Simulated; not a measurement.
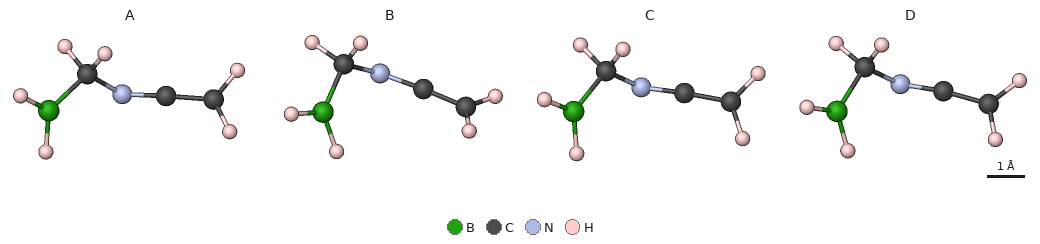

4 geometries from one relaxation of C3H6BN, in shuffled order. The picture is a ball-and-stick view, seen at a tilt.

The run was meant to prepare an end point of a later path (hydrogen shift) calculation, from a guessed geometry; whether the relaxed structure still is that end point isn't judged here.

Method: RKS B3LYP/cc-pVDZ. Set-up: no spin polarisation; force threshold 0.02 eV/Å; at most 50 steps.

Q: Put them in the order of the run, from the start to the converged end.

A: B, D, C, A. They are steps 0, 3, 6, 18, at +107.4 kJ/mol, +12.9 kJ/mol, +1.97 kJ/mol relative to the last. Over 15 accepted moves (18 points after the start) the energy falls by 107.4 kJ/mol. The largest force component goes from 5.4 to 0.017 eV/Å. The line search rejected the trial steps at points 7, 14, 16 of the run, counted from 0. An H atom moves most after the best rigid fit: 0.85 Å. By element the largest moves are H 0.85 Å, N 0.58 Å, B 0.40 Å, C 0.31 Å. Some distances before and after: C–N 1.278 → 1.224 Å, C–H 1.154 → 1.113 Å, C–H 1.054 → 1.091 Å, B–C 1.527 → 1.562 Å. Among the angles between lasting bonds that change: H–B–H 114.5° → 120.1°, C–B–H 123.1° → 117.6°, B–C–N 110.3° → 115.8°. Among other motions, groups turn about C–N by about 40°. Cost: 38 s on 2 threads of Arm Neoverse V2 (shared host), peak memory 0.2 GiB.
